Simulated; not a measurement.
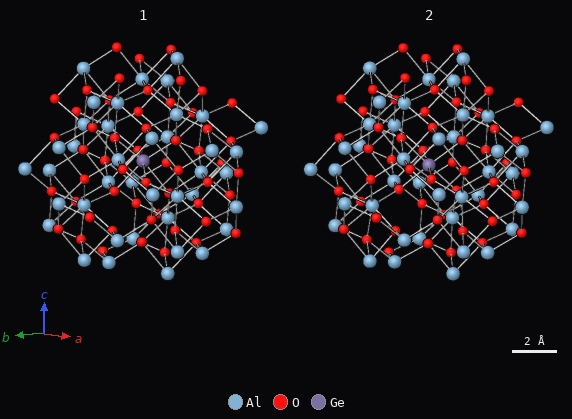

Two geometries of a defect cell of composition Al₄₆O₇₂Ge (cell charge −1), drawn at one scale. One is the start of a relaxation, the other its converged end. The picture is a ball-and-stick view of the atoms within 5.8 Å of the atom that moves most (axes of the cell of the calculation (origin shifted)), seen from a free direction.

These are results of an electronic-structure code, DFT, PBEsol, PAW, plane waves, not measurements. (plane-wave cutoff 420 eV; k-point mesh 1 × 1 × 1; mesh shifted by (0.25, 0.25, 0.25); collinear spin; atoms relaxed in a fixed cell; force threshold 0.03 eV/Å; at most 80 steps)

Which of the two is the end point?

Structure 2 is the relaxed one. The atoms of the start lie slightly off their symmetric places, so part of the fall in energy undoes that. The Ge atom moves most: 0.20 Å roughly along −c. Largest moves by element: Ge 0.20 Å, O 0.17 Å, Al 0.16 Å. The cell doesn't change. Some distances before and after: Ge–O 2.016 → 1.848 Å, Ge–O 1.995 → 1.848 Å, Al–O 1.998 → 1.857 Å, Ge–O 1.840 → 1.961 Å. Bond angles that change, for instance: O–Al–O 85.6° → 100.7°, O–Al–O 86.3° → 100.5°, O–Ge–O 78.9° → 93.0°. Over 7 geometry steps the energy falls by 3.547 eV per cell of the calculation. The largest force component goes from 5.4 to 0.0047 eV/Å.

Limits of the set-up: the cell is charged, on a uniform background, and energies carry no finite-size correction.

Timing: the PBEsol relaxation behind this (119 atoms in its input) took 24 s of wall time on one NVIDIA GB300 GPU, with 8 threads of Arm Neoverse V2. Launch command: `dft run in.yaml --threads 8 --pin off --max-ram 118750MiB --runs-dir r --events-out ev --progress --plain --backend cuda --devices 0,`. The host was shared, so the time is rough. The program was a development build.
